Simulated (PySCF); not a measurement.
NMR shielding calculation, with input and output: C$_{3}$H$_{4}$F$_{6}$N (charge +1)

The run: NMR shielding calculation of C$_{3}$H$_{4}$F$_{6}$N, charge +1. Method and program: GIAO PBE0/pcSseg-1 NMR shielding, non-relativistic, gas phase (PySCF 2.14.0).

The geometry comes from this level: GFN2-xTB. Figures and captions count atoms from 1; the log counts them from 0 in places.

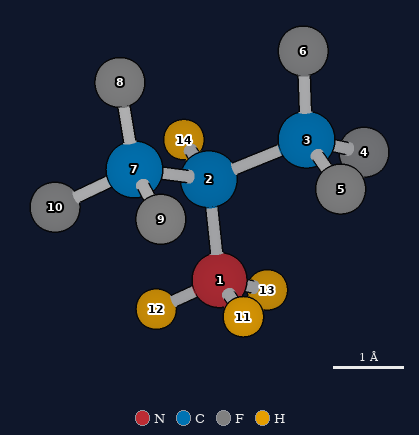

Fig. 1: The structure as given in the input (ball-and-stick view, seen at a tilt; atoms are numbered from 1 in the order of the input). Bond lengths as drawn: C–C 1.56 Å, C–F 1.31 to 1.34 Å, C–H 1.10 Å, C–N 1.49 Å and H–N 1.04 Å.

The input
```
{"job": {"kind": "nmr", "xc": "PBE0", "basis": "pcSseg-1", "pop": true}, "charge": 1, "multiplicity": 1}
N     -1.084251    -0.882624    -0.088185
C      0.098144    -0.133739     0.412388
C     -0.257751     1.389249     0.445034
F     -1.305624     1.532860     1.261955
F     -0.645416     1.785060    -0.763439
F      0.735975     2.125347     0.867792
C      1.312765    -0.446101    -0.522869
F      2.404564     0.164920    -0.145166
F      1.009284    -0.122309    -1.775726
F      1.502700    -1.769102    -0.492420
H     -1.327874    -0.575687    -1.051356
H     -0.893708    -1.901159    -0.118450
H     -1.911974    -0.720815     0.514448
H      0.362487    -0.446371     1.433829
```

The first line tells a small driver script what to run in PySCF; the rest is the geometry in Å.

Machine: 1 CPU thread, shared host.

Run as:
```bash
OMP_NUM_THREADS=1 python <driver script> task.json out
```

Output
```
coarse grid: 13320 points
cycle   1  E = -769.0961409303  dE =  2.159e+00  |g| = 1.252e+00  |ddm| = 3.187e+00
cycle   2  E = -768.7973260647  dE =  2.988e-01  |g| = 1.941e+00  |ddm| = 1.701e+00
cycle   3  E = -769.3661439737  dE = -5.688e-01  |g| = 7.768e-02  |ddm| = 1.022e+00
cycle   4  E = -769.3668409879  dE = -6.970e-04  |g| = 4.425e-02  |ddm| = 7.339e-02
cycle   5  E = -769.3671934202  dE = -3.524e-04  |g| = 9.545e-03  |ddm| = 3.170e-02
cycle   6  E = -769.3672087106  dE = -1.529e-05  |g| = 2.385e-03  |ddm| = 6.195e-03
cycle   7  E = -769.3672095398  dE = -8.292e-07  |g| = 7.868e-04  |ddm| = 1.910e-03
final grid: 135728 points
cycle   8  E = -769.4589079941  dE = -7.041e-05  |g| = 7.502e-03  |ddm| = 2.582e-02
cycle   9  E = -769.4588998824  dE =  8.112e-06  |g| = 1.054e-02  |ddm| = 1.059e-02
cycle  10  E = -769.4589188173  dE = -1.893e-05  |g| = 6.624e-04  |ddm| = 5.785e-03
cycle  11  E = -769.4589188786  dE = -6.134e-08  |g| = 2.432e-04  |ddm| = 5.356e-04
cycle  12  E = -769.4589188870  dE = -8.389e-09  |g| = 7.215e-05  |ddm| = 1.397e-04
cycle  13  E = -769.4589188880  dE = -9.913e-10  |g| = 1.355e-05  |ddm| = 5.164e-05
```

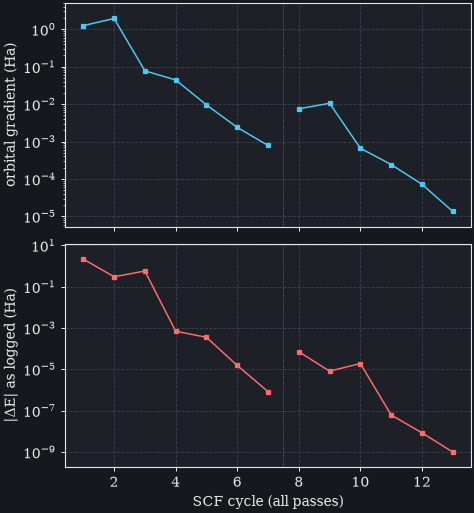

Fig. 2: Convergence of the self-consistent field: orbital gradient and size of the energy change against the SCF cycle. The dotted line marks the change from a coarse to the final integration grid. The first 7 cycles use a coarse grid, the final grid takes over at cycle 8, and the field converges after 13 cycles in all.

```
converged SCF energy = -769.4589188880

GIAO shielding tensors (ppm)
atom      isotropic    diamagn.    paramagn.     s11        s22        s33       span
  0 N      212.412     318.584    -106.172    200.957    212.059    224.220     23.263
  1 C      123.458     253.990    -130.532    114.413    124.603    131.359     16.946
  2 C       59.709     241.045    -181.335     47.265     63.660     68.203     20.938
  3 F      251.363     472.163    -220.800    170.020    244.959    339.109    169.089
  4 F      262.203     473.374    -211.171    186.456    269.656    330.497    144.041
  5 F      255.382     469.559    -214.178    191.616    261.442    313.086    121.470
  6 C       59.697     241.080    -181.383     47.247     63.594     68.251     21.004
  7 F      255.203     469.529    -214.326    191.318    261.182    313.109    121.791
  8 F      262.134     473.362    -211.229    186.689    269.531    330.182    143.493
  9 F      251.688     472.224    -220.536    170.142    245.474    339.449    169.307
 10 H       25.474      28.241      -2.767     20.032     22.772     33.618     13.586
 11 H       25.641      26.974      -1.333     18.223     22.666     36.034     17.811
 12 H       25.662      26.958      -1.296     18.282     22.606     36.097     17.815
 13 H       27.201      29.726      -2.525     25.344     25.371     30.888      5.544
```

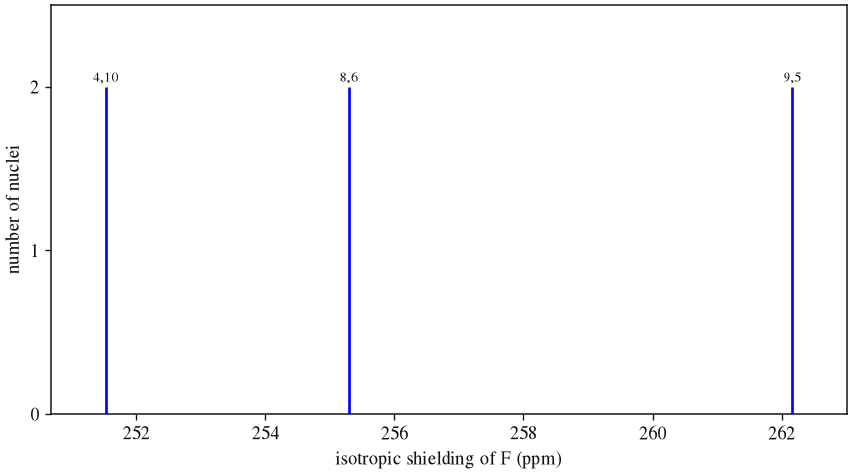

Fig. 3: Isotropic shieldings of the fluorine nuclei in this fixed geometry, labelled by atom number; shielding grows to the right, so chemical shift grows to the left. The least shielded is F4 (251.4 ppm), the most shielded F5 (262.2 ppm).

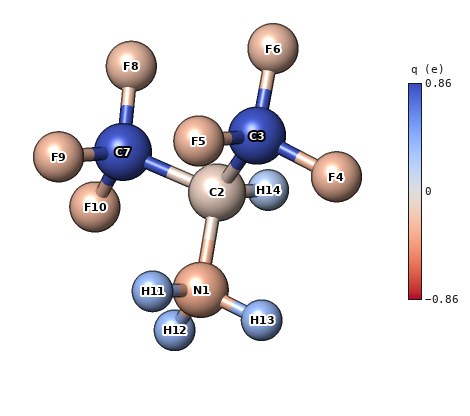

Fig. 4: IAO charges, as the colour of each atom (ball-and-stick view, seen at a tilt; atoms are numbered from 1 in the order of the input). By element: N −0.31, C −0.12 to +0.82, F −0.27 to −0.22 and H +0.23 to +0.35 e.

Key numbers

- outcome: converged
- total energy: −769.458919 hartree
- HOMO: −16.09 eV
- LUMO: −5.36 eV
- isotropic shielding, N: 212.4 ppm
- isotropic shielding, C: 59.7 to 123.5 ppm
- isotropic shielding, F: 251.4 to 262.2 ppm
- isotropic shielding, H: 25.5 to 27.2 ppm
- wall time: 86 s
- peak memory: 0.85 GiB

Notes

Settings noted for this run: PBE0/pcSseg-1.

Hardware: one thread of Intel Xeon at 2.5 GHz. The machine was shared with other jobs.
